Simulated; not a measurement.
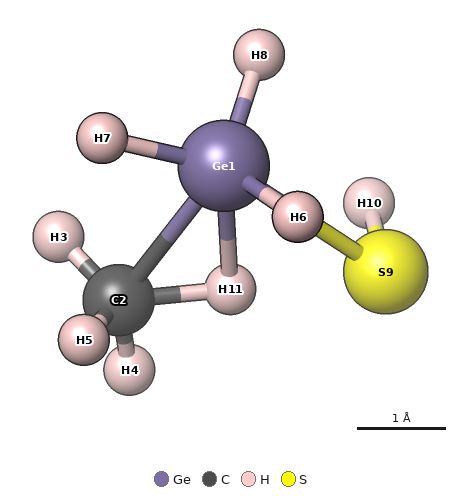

*The starting structure (ball-and-stick view, seen at a tilt; atoms are numbered from 1 in the order of the input). Sticks mark near contacts.*

Bond lengths as drawn: C–Ge 2.26 Å, C–H 1.09 to 1.30 Å, Ge–H 1.53 to 1.94 Å, Ge–S 2.73 Å and H–S 1.35 Å.

# Molecular dynamics of CH8GeS (part 1 of 4)

- system: CH8GeS
- method: RKS PBE0-D4/def2-mTZVP

It belongs to a series of runs on one base structure; here: dynamics from the highest image of the converged band. Figures and captions count atoms from 1; the log counts them from 0 in places.

The input:
```yaml
crystal:
  periodic: [false, false, false]
  atoms:
    - { symbol: Ge, position_ang: [-0.051237, -0.269487, -0.018028] }
    - { symbol: C, position_ang: [0.037642, -0.025366, 2.22971] }
    - { symbol: H, position_ang: [-1.043797, -0.002891, 2.354784] }
    - { symbol: H, position_ang: [0.46043, -0.503782, 3.12098] }
    - { symbol: H, position_ang: [0.455698, 0.978819, 2.177059] }
    - { symbol: H, position_ang: [1.250903, 0.092255, -0.731175] }
    - { symbol: H, position_ang: [-0.876661, 1.052943, 0.086622] }
    - { symbol: H, position_ang: [-1.02524, -1.301982, -0.588535] }
    - { symbol: S, position_ang: [1.390351, -2.442772, 0.794165] }
    - { symbol: H, position_ang: [0.324913, -3.243187, 1.030974] }
    - { symbol: H, position_ang: [0.612298, -1.030948, 1.63384] }
basis:
  gaussian: { orbitals: def2-mTZVP }
hamiltonian:
  xc: pbe0
  dispersion: d4
md:
  timestep: 0.5
  n_steps: 200
  ensemble: nve
  temperature: 100.0
  initial_velocities: maxwell_boltzmann
  seed: 10021
```

Launched with:
```bash
dft run input.yaml --threads 2 --pin off --max-ram 3072MiB --backend cpu --events-out ev --progress --plain --runs-dir out
```

What the program printed:
```
Engine: dft, aarch64-unknown-linux-gnu
Functional definition: PBE0
  parameter a = 0.25
  parameter kappa = 0.804
  parameter beta = 0.06672455060314922
  exchange = (1 - a)*pbe_x(kappa = kappa, mu = beta*pi^2/3) + a*exact_x
  correlation = pbe_c(beta = beta)
1041 factors; integrals over basis functions are off by at most 6.1e-4 eV
mean field evaluation 1: about -68501.3774 eV, gradient 4.8e1 eV
mean field evaluation 2: about -68499.2002 eV, gradient 5.5e1 eV
mean field evaluation 4: about -68506.1732 eV, gradient 2.6e0 eV
mean field evaluation 8: about -68506.2152 eV, gradient 1.9e-1 eV
mean field evaluation 16: about -68506.2152 eV, gradient 2.7e-5 eV
mean field -68506.21522903 eV, -2517.5569744864 hartree, gradient 2.6e-5 eV, S^2 0.000000; 0 other end points of the search recorded, 0 dependent functions left out
the calculation of the forces begins
reference -68506.21525957 eV, -2517.5569756088 hartree; 31, 31 occupied and 70, 70 virtual orbitals, 1041 factors
md step     0: t =     0.00 fs  T =   100.0 K  F+E_penalty+E_count = -68506.39706036 eV  E_kin = 0.116334 eV  conserved = -68506.28072636 eV  (27 SCF iters)
these checks for a lower state are left out or cut short: starts, cluster_reference, orbital_swaps, neighbouring_geometries, increment
1041 factors; integrals over basis functions are off by at most 6.2e-4 eV
mean field -68506.21199564 eV, -2517.5568556615 hartree, gradient 1.8e-5 eV, S^2 0.000000; 0 other end points of the search recorded, 0 dependent functions left out
the calculation of the forces begins
reference -68506.21202621 eV, -2517.5568567850 hartree; 31, 31 occupied and 70, 70 virtual orbitals, 1041 factors
md step     1: t =     0.50 fs  T =    97.2 K  F+E_penalty+E_count = -68506.39377815 eV  E_kin = 0.113115 eV  conserved = -68506.28066288 eV  (25 SCF iters)
[... from here on the SCF iterations and repeated set-up lines of each step are left out, up to the last step ...]
md step     2: t =     1.00 fs  T =    89.9 K  F+E_penalty+E_count = -68506.38510068 eV  E_kin = 0.104575 eV  conserved = -68506.28052617 eV  (26 SCF iters)
md step     3: t =     1.50 fs  T =    79.8 K  F+E_penalty+E_count = -68506.37313543 eV  E_kin = 0.092778 eV  conserved = -68506.28035730 eV  (24 SCF iters)
md step     4: t =     2.00 fs  T =    69.0 K  F+E_penalty+E_count = -68506.36052039 eV  E_kin = 0.080321 eV  conserved = -68506.28019914 eV  (25 SCF iters)
md step     5: t =     2.50 fs  T =    59.9 K  F+E_penalty+E_count = -68506.34974505 eV  E_kin = 0.069659 eV  conserved = -68506.28008645 eV  (24 SCF iters)
md step     6: t =     3.00 fs  T =    53.8 K  F+E_penalty+E_count = -68506.34258926 eV  E_kin = 0.062548 eV  conserved = -68506.28004111 eV  (23 SCF iters)
md step     7: t =     3.50 fs  T =    51.3 K  F+E_penalty+E_count = -68506.33977163 eV  E_kin = 0.059703 eV  conserved = -68506.28006901 eV  (25 SCF iters)
md step     8: t =     4.00 fs  T =    52.2 K  F+E_penalty+E_count = -68506.34085622 eV  E_kin = 0.060697 eV  conserved = -68506.28015929 eV  (25 SCF iters)
md step     9: t =     4.50 fs  T =    55.1 K  F+E_penalty+E_count = -68506.34443015 eV  E_kin = 0.064145 eV  conserved = -68506.28028553 eV  (26 SCF iters)
md step    10: t =     5.00 fs  T =    58.6 K  F+E_penalty+E_count = -68506.34853009 eV  E_kin = 0.068120 eV  conserved = -68506.28040972 eV  (26 SCF iters)
md step    11: t =     5.50 fs  T =    60.8 K  F+E_penalty+E_count = -68506.35124543 eV  E_kin = 0.070754 eV  conserved = -68506.28049114 eV  (25 SCF iters)
md step    12: t =     6.00 fs  T =    60.9 K  F+E_penalty+E_count = -68506.35135436 eV  E_kin = 0.070855 eV  conserved = -68506.28049928 eV  (26 SCF iters)
md step    13: t =     6.50 fs  T =    58.8 K  F+E_penalty+E_count = -68506.34878447 eV  E_kin = 0.068356 eV  conserved = -68506.28042864 eV  (26 SCF iters)
md step    14: t =     7.00 fs  T =    55.3 K  F+E_penalty+E_count = -68506.34467881 eV  E_kin = 0.064372 eV  conserved = -68506.28030660 eV  (26 SCF iters)
md step    15: t =     7.50 fs  T =    52.2 K  F+E_penalty+E_count = -68506.34095802 eV  E_kin = 0.060772 eV  conserved = -68506.28018621 eV  (25 SCF iters)
md step    16: t =     8.00 fs  T =    51.0 K  F+E_penalty+E_count = -68506.33949902 eV  E_kin = 0.059376 eV  conserved = -68506.28012285 eV  (24 SCF iters)
md step    17: t =     8.50 fs  T =    52.6 K  F+E_penalty+E_count = -68506.34128999 eV  E_kin = 0.061145 eV  conserved = -68506.28014530 eV  (24 SCF iters)
md step    18: t =     9.00 fs  T =    56.5 K  F+E_penalty+E_count = -68506.34599178 eV  E_kin = 0.065751 eV  conserved = -68506.28024044 eV  (25 SCF iters)
md step    19: t =     9.50 fs  T =    61.7 K  F+E_penalty+E_count = -68506.35213355 eV  E_kin = 0.071772 eV  conserved = -68506.28036163 eV  (25 SCF iters)
md step    20: t =    10.00 fs  T =    66.5 K  F+E_penalty+E_count = -68506.35781974 eV  E_kin = 0.077365 eV  conserved = -68506.28045443 eV  (25 SCF iters)
md step    21: t =    10.50 fs  T =    69.7 K  F+E_penalty+E_count = -68506.36157057 eV  E_kin = 0.081090 eV  conserved = -68506.28048101 eV  (28 SCF iters)
md step    22: t =    11.00 fs  T =    70.9 K  F+E_penalty+E_count = -68506.36291987 eV  E_kin = 0.082488 eV  conserved = -68506.28043145 eV  (25 SCF iters)
md step    23: t =    11.50 fs  T =    70.7 K  F+E_penalty+E_count = -68506.36258777 eV  E_kin = 0.082267 eV  conserved = -68506.28032097 eV  (26 SCF iters)
md step    24: t =    12.00 fs  T =    70.6 K  F+E_penalty+E_count = -68506.36226390 eV  E_kin = 0.082086 eV  conserved = -68506.28017830 eV  (25 SCF iters)
md step    25: t =    12.50 fs  T =    72.3 K  F+E_penalty+E_count = -68506.36416577 eV  E_kin = 0.084131 eV  conserved = -68506.28003464 eV  (26 SCF iters)
md step    26: t =    13.00 fs  T =    77.9 K  F+E_penalty+E_count = -68506.37054923 eV  E_kin = 0.090634 eV  conserved = -68506.27991511 eV  (25 SCF iters)
md step    27: t =    13.50 fs  T =    88.9 K  F+E_penalty+E_count = -68506.38330638 eV  E_kin = 0.103472 eV  conserved = -68506.27983481 eV  (30 SCF iters)
md step    28: t =    14.00 fs  T =   106.5 K  F+E_penalty+E_count = -68506.40372460 eV  E_kin = 0.123928 eV  conserved = -68506.27979703 eV  (31 SCF iters)
md step    29: t =    14.50 fs  T =   131.2 K  F+E_penalty+E_count = -68506.43243689 eV  E_kin = 0.152643 eV  conserved = -68506.27979415 eV  (30 SCF iters)
md step    30: t =    15.00 fs  T =   163.1 K  F+E_penalty+E_count = -68506.46955578 eV  E_kin = 0.189745 eV  conserved = -68506.27981036 eV  (30 SCF iters)
md step    31: t =    15.50 fs  T =   202.1 K  F+E_penalty+E_count = -68506.51494717 eV  E_kin = 0.235119 eV  conserved = -68506.27982786 eV  (29 SCF iters)
md step    32: t =    16.00 fs  T =   248.2 K  F+E_penalty+E_count = -68506.56854452 eV  E_kin = 0.288706 eV  conserved = -68506.27983825 eV  (30 SCF iters)
md step    33: t =    16.50 fs  T =   301.4 K  F+E_penalty+E_count = -68506.63052643 eV  E_kin = 0.350668 eV  conserved = -68506.27985884 eV  (30 SCF iters)
md step    34: t =    17.00 fs  T =   362.0 K  F+E_penalty+E_count = -68506.70111129 eV  E_kin = 0.421162 eV  conserved = -68506.27994957 eV  (29 SCF iters)
md step    35: t =    17.50 fs  T =   429.4 K  F+E_penalty+E_count = -68506.77971834 eV  E_kin = 0.499496 eV  conserved = -68506.28022245 eV  (29 SCF iters)
md step    36: t =    18.00 fs  T =   500.8 K  F+E_penalty+E_count = -68506.86337517 eV  E_kin = 0.582546 eV  conserved = -68506.28082895 eV  (30 SCF iters, 3 dispersion substeps)
md step    37: t =    18.50 fs  T =   569.7 K  F+E_penalty+E_count = -68506.94464343 eV  E_kin = 0.662749 eV  conserved = -68506.28189457 eV  (29 SCF iters, 3 dispersion substeps)
md step    38: t =    19.00 fs  T =   624.7 K  F+E_penalty+E_count = -68507.01012658 eV  E_kin = 0.726765 eV  conserved = -68506.28336133 eV  (29 SCF iters, 3 dispersion substeps)
md step    39: t =    19.50 fs  T =   650.7 K  F+E_penalty+E_count = -68507.04179964 eV  E_kin = 0.757012 eV  conserved = -68506.28478776 eV  (29 SCF iters, 3 dispersion substeps)
md step    40: t =    20.00 fs  T =   635.0 K  F+E_penalty+E_count = -68507.02396824 eV  E_kin = 0.738714 eV  conserved = -68506.28525432 eV  (29 SCF iters, 3 dispersion substeps)
md step    41: t =    20.50 fs  T =   578.5 K  F+E_penalty+E_count = -68506.95668528 eV  E_kin = 0.672953 eV  conserved = -68506.28373233 eV  (27 SCF iters, 3 dispersion substeps)
md step    42: t =    21.00 fs  T =   506.4 K  F+E_penalty+E_count = -68506.86930197 eV  E_kin = 0.589083 eV  conserved = -68506.28021858 eV  (28 SCF iters, 3 dispersion substeps)
md step    43: t =    21.50 fs  T =   465.2 K  F+E_penalty+E_count = -68506.81798346 eV  E_kin = 0.541241 eV  conserved = -68506.27674275 eV  (29 SCF iters, 3 dispersion substeps)
md step    44: t =    22.00 fs  T =   497.6 K  F+E_penalty+E_count = -68506.85503436 eV  E_kin = 0.578850 eV  conserved = -68506.27618402 eV  (29 SCF iters, 3 dispersion substeps)
md step    45: t =    22.50 fs  T =   609.7 K  F+E_penalty+E_count = -68506.98850773 eV  E_kin = 0.709342 eV  conserved = -68506.27916544 eV  (28 SCF iters, 3 dispersion substeps)
md step    46: t =    23.00 fs  T =   765.5 K  F+E_penalty+E_count = -68507.17378065 eV  E_kin = 0.890479 eV  conserved = -68506.28330116 eV  (29 SCF iters, 3 dispersion substeps)
md step    47: t =    23.50 fs  T =   911.9 K  F+E_penalty+E_count = -68507.34687141 eV  E_kin = 1.060903 eV  conserved = -68506.28596812 eV  (28 SCF iters, 3 dispersion substeps)
md step    48: t =    24.00 fs  T =  1011.3 K  F+E_penalty+E_count = -68507.46289231 eV  E_kin = 1.176463 eV  conserved = -68506.28642887 eV  (28 SCF iters, 3 dispersion substeps)
md step    49: t =    24.50 fs  T =  1052.0 K  F+E_penalty+E_count = -68507.50919892 eV  E_kin = 1.223801 eV  conserved = -68506.28539816 eV  (28 SCF iters, 3 dispersion substeps)
md step    50: t =    25.00 fs  T =  1042.7 K  F+E_penalty+E_count = -68507.49681202 eV  E_kin = 1.212981 eV  conserved = -68506.28383079 eV  (29 SCF iters, 3 dispersion substeps)
md step    51: t =    25.50 fs  T =  1000.9 K  F+E_penalty+E_count = -68507.44669446 eV  E_kin = 1.164361 eV  conserved = -68506.28233378 eV  (29 SCF iters, 3 dispersion substeps)
md step    52: t =    26.00 fs  T =   944.8 K  F+E_penalty+E_count = -68507.38024737 eV  E_kin = 1.099102 eV  conserved = -68506.28114584 eV  (29 SCF iters, 3 dispersion substeps)
md step    53: t =    26.50 fs  T =   889.6 K  F+E_penalty+E_count = -68507.31513899 eV  E_kin = 1.034855 eV  conserved = -68506.28028384 eV  (29 SCF iters, 3 dispersion substeps)
md step    54: t =    27.00 fs  T =   846.6 K  F+E_penalty+E_count = -68507.26455981 eV  E_kin = 0.984875 eV  conserved = -68506.27968457 eV  (29 SCF iters, 3 dispersion substeps)
md step    55: t =    27.50 fs  T =   824.0 K  F+E_penalty+E_count = -68507.23787143 eV  E_kin = 0.958587 eV  conserved = -68506.27928448 eV  (29 SCF iters, 3 dispersion substeps)
md step    56: t =    28.00 fs  T =   827.2 K  F+E_penalty+E_count = -68507.24139617 eV  E_kin = 0.962341 eV  conserved = -68506.27905511 eV  (29 SCF iters, 3 dispersion substeps)
md step    57: t =    28.50 fs  T =   859.4 K  F+E_penalty+E_count = -68507.27876199 eV  E_kin = 0.999753 eV  conserved = -68506.27900877 eV  (28 SCF iters, 3 dispersion substeps)
md step    58: t =    29.00 fs  T =   921.0 K  F+E_penalty+E_count = -68507.35067816 eV  E_kin = 1.071492 eV  conserved = -68506.27918599 eV  (29 SCF iters, 3 dispersion substeps)
md step    59: t =    29.50 fs  T =  1009.7 K  F+E_penalty+E_count = -68507.45430823 eV  E_kin = 1.174671 eV  conserved = -68506.27963730 eV  (28 SCF iters, 3 dispersion substeps)
md step    60: t =    30.00 fs  T =  1119.3 K  F+E_penalty+E_count = -68507.58252234 eV  E_kin = 1.302114 eV  conserved = -68506.28040788 eV  (26 SCF iters, 3 dispersion substeps)
md step    61: t =    30.50 fs  T =  1239.3 K  F+E_penalty+E_count = -68507.72330552 eV  E_kin = 1.441785 eV  conserved = -68506.28152011 eV  (28 SCF iters, 3 dispersion substeps)
md step    62: t =    31.00 fs  T =  1355.3 K  F+E_penalty+E_count = -68507.85962627 eV  E_kin = 1.576687 eV  conserved = -68506.28293878 eV  (28 SCF iters, 3 dispersion substeps)
md step    63: t =    31.50 fs  T =  1449.1 K  F+E_penalty+E_count = -68507.97030564 eV  E_kin = 1.685807 eV  conserved = -68506.28449871 eV  (28 SCF iters, 3 dispersion substeps)
md step    64: t =    32.00 fs  T =  1501.8 K  F+E_penalty+E_count = -68508.03295159 eV  E_kin = 1.747162 eV  conserved = -68506.28578996 eV  (29 SCF iters, 3 dispersion substeps)
md step    65: t =    32.50 fs  T =  1499.5 K  F+E_penalty+E_count = -68508.03047888 eV  E_kin = 1.744382 eV  conserved = -68506.28609686 eV  (29 SCF iters, 3 dispersion substeps)
md step    66: t =    33.00 fs  T =  1441.7 K  F+E_penalty+E_count = -68507.96174654 eV  E_kin = 1.677134 eV  conserved = -68506.28461221 eV  (29 SCF iters, 3 dispersion substeps)
md step    67: t =    33.50 fs  T =  1350.6 K  F+E_penalty+E_count = -68507.85244551 eV  E_kin = 1.571215 eV  conserved = -68506.28123092 eV  (29 SCF iters, 3 dispersion substeps)
md step    68: t =    34.00 fs  T =  1269.9 K  F+E_penalty+E_count = -68507.75476243 eV  E_kin = 1.477299 eV  conserved = -68506.27746324 eV  (29 SCF iters, 3 dispersion substeps)
md step    69: t =    34.50 fs  T =  1245.1 K  F+E_penalty+E_count = -68507.72438842 eV  E_kin = 1.448492 eV  conserved = -68506.27589616 eV  (29 SCF iters, 3 dispersion substeps)
md step    70: t =    35.00 fs  T =  1294.9 K  F+E_penalty+E_count = -68507.78413226 eV  E_kin = 1.506376 eV  conserved = -68506.27775644 eV  (28 SCF iters, 3 dispersion substeps)
md step    71: t =    35.50 fs  T =  1397.4 K  F+E_penalty+E_count = -68507.90717309 eV  E_kin = 1.625670 eV  conserved = -68506.28150286 eV  (29 SCF iters, 3 dispersion substeps)
md step    72: t =    36.00 fs  T =  1507.3 K  F+E_penalty+E_count = -68508.03811941 eV  E_kin = 1.753514 eV  conserved = -68506.28460502 eV  (29 SCF iters, 3 dispersion substeps)
md step    73: t =    36.50 fs  T =  1584.2 K  F+E_penalty+E_count = -68508.12876961 eV  E_kin = 1.842943 eV  conserved = -68506.28582638 eV  (29 SCF iters, 3 dispersion substeps)
md step    74: t =    37.00 fs  T =  1609.1 K  F+E_penalty+E_count = -68508.15737313 eV  E_kin = 1.871934 eV  conserved = -68506.28543953 eV  (34 SCF iters, 3 dispersion substeps)
md step    75: t =    37.50 fs  T =  1583.5 K  F+E_penalty+E_count = -68508.12644757 eV  E_kin = 1.842203 eV  conserved = -68506.28424466 eV  (33 SCF iters, 3 dispersion substeps)
md step    76: t =    38.00 fs  T =  1520.6 K  F+E_penalty+E_count = -68508.05181683 eV  E_kin = 1.768944 eV  conserved = -68506.28287319 eV  (34 SCF iters, 3 dispersion substeps)
md step    77: t =    38.50 fs  T =  1436.8 K  F+E_penalty+E_count = -68507.95316229 eV  E_kin = 1.671516 eV  conserved = -68506.28164678 eV  (36 SCF iters, 3 dispersion substeps)
md step    78: t =    39.00 fs  T =  1348.0 K  F+E_penalty+E_count = -68507.84880692 eV  E_kin = 1.568127 eV  conserved = -68506.28067967 eV  (40 SCF iters, 3 dispersion substeps)
md step    79: t =    39.50 fs  T =  1266.7 K  F+E_penalty+E_count = -68507.75357159 eV  E_kin = 1.473572 eV  conserved = -68506.27999996 eV  (24 SCF iters, 3 dispersion substeps)
md step    80: t =    40.00 fs  T =  1202.1 K  F+E_penalty+E_count = -68507.67805387 eV  E_kin = 1.398449 eV  conserved = -68506.27960515 eV  (25 SCF iters, 3 dispersion substeps)
md step    81: t =    40.50 fs  T =  1159.6 K  F+E_penalty+E_count = -68507.62850330 eV  E_kin = 1.349036 eV  conserved = -68506.27946768 eV  (26 SCF iters, 3 dispersion substeps)
md step    82: t =    41.00 fs  T =  1141.2 K  F+E_penalty+E_count = -68507.60717086 eV  E_kin = 1.327643 eV  conserved = -68506.27952757 eV  (25 SCF iters, 3 dispersion substeps)
md step    83: t =    41.50 fs  T =  1146.3 K  F+E_penalty+E_count = -68507.61319811 eV  E_kin = 1.333496 eV  conserved = -68506.27970173 eV  (25 SCF iters, 3 dispersion substeps)
md step    84: t =    42.00 fs  T =  1172.5 K  F+E_penalty+E_count = -68507.64387957 eV  E_kin = 1.363966 eV  conserved = -68506.27991337 eV  (26 SCF iters, 3 dispersion substeps)
md step    85: t =    42.50 fs  T =  1216.9 K  F+E_penalty+E_count = -68507.69583644 eV  E_kin = 1.415709 eV  conserved = -68506.28012763 eV  (26 SCF iters, 3 dispersion substeps)
md step    86: t =    43.00 fs  T =  1276.7 K  F+E_penalty+E_count = -68507.76557757 eV  E_kin = 1.485210 eV  conserved = -68506.28036803 eV  (26 SCF iters, 3 dispersion substeps)
md step    87: t =    43.50 fs  T =  1348.2 K  F+E_penalty+E_count = -68507.84918343 eV  E_kin = 1.568472 eV  conserved = -68506.28071146 eV  (28 SCF iters, 3 dispersion substeps)
md step    88: t =    44.00 fs  T =  1426.9 K  F+E_penalty+E_count = -68507.94120926 eV  E_kin = 1.659950 eV  conserved = -68506.28125913 eV  (28 SCF iters, 3 dispersion substeps)
md step    89: t =    44.50 fs  T =  1505.3 K  F+E_penalty+E_count = -68508.03326170 eV  E_kin = 1.751178 eV  conserved = -68506.28208417 eV  (28 SCF iters, 3 dispersion substeps)
md step    90: t =    45.00 fs  T =  1573.0 K  F+E_penalty+E_count = -68508.11305790 eV  E_kin = 1.829905 eV  conserved = -68506.28315323 eV  (28 SCF iters, 3 dispersion substeps)
md step    91: t =    45.50 fs  T =  1616.8 K  F+E_penalty+E_count = -68508.16516120 eV  E_kin = 1.880940 eV  conserved = -68506.28422169 eV  (28 SCF iters, 3 dispersion substeps)
md step    92: t =    46.00 fs  T =  1624.7 K  F+E_penalty+E_count = -68508.17486641 eV  E_kin = 1.890106 eV  conserved = -68506.28476005 eV  (28 SCF iters, 3 dispersion substeps)
md step    93: t =    46.50 fs  T =  1592.0 K  F+E_penalty+E_count = -68508.13606809 eV  E_kin = 1.851995 eV  conserved = -68506.28407307 eV  (27 SCF iters, 3 dispersion substeps)
md step    94: t =    47.00 fs  T =  1529.3 K  F+E_penalty+E_count = -68508.06094639 eV  E_kin = 1.779128 eV  conserved = -68506.28181817 eV  (27 SCF iters, 3 dispersion substeps)
md step    95: t =    47.50 fs  T =  1465.6 K  F+E_penalty+E_count = -68507.98377574 eV  E_kin = 1.704995 eV  conserved = -68506.27878073 eV  (28 SCF iters, 3 dispersion substeps)
md step    96: t =    48.00 fs  T =  1437.1 K  F+E_penalty+E_count = -68507.94870965 eV  E_kin = 1.671831 eV  conserved = -68506.27687826 eV  (27 SCF iters, 3 dispersion substeps)
md step    97: t =    48.50 fs  T =  1465.8 K  F+E_penalty+E_count = -68507.98283535 eV  E_kin = 1.705245 eV  conserved = -68506.27759077 eV  (27 SCF iters, 3 dispersion substeps)
md step    98: t =    49.00 fs  T =  1543.6 K  F+E_penalty+E_count = -68508.07608622 eV  E_kin = 1.795733 eV  conserved = -68506.28035293 eV  (28 SCF iters, 3 dispersion substeps)
md step    99: t =    49.50 fs  T =  1638.1 K  F+E_penalty+E_count = -68508.18886980 eV  E_kin = 1.905676 eV  conserved = -68506.28319395 eV  (28 SCF iters, 3 dispersion substeps)
md step   100: t =    50.00 fs  T =  1714.5 K  F+E_penalty+E_count = -68508.27917498 eV  E_kin = 1.994497 eV  conserved = -68506.28467775 eV  (28 SCF iters, 3 dispersion substeps)
md step   101: t =    50.50 fs  T =  1752.5 K  F+E_penalty+E_count = -68508.32342622 eV  E_kin = 2.038735 eV  conserved = -68506.28469127 eV  (28 SCF iters, 3 dispersion substeps)
```

Cost: the PBE0-D4/def2-mTZVP dynamics run behind this (11 atoms in its input) needed 7.2 min of wall time on 2 threads of Arm Neoverse V2, with a peak memory of 0.22 GiB. The host was shared with other jobs. The program was a development build.
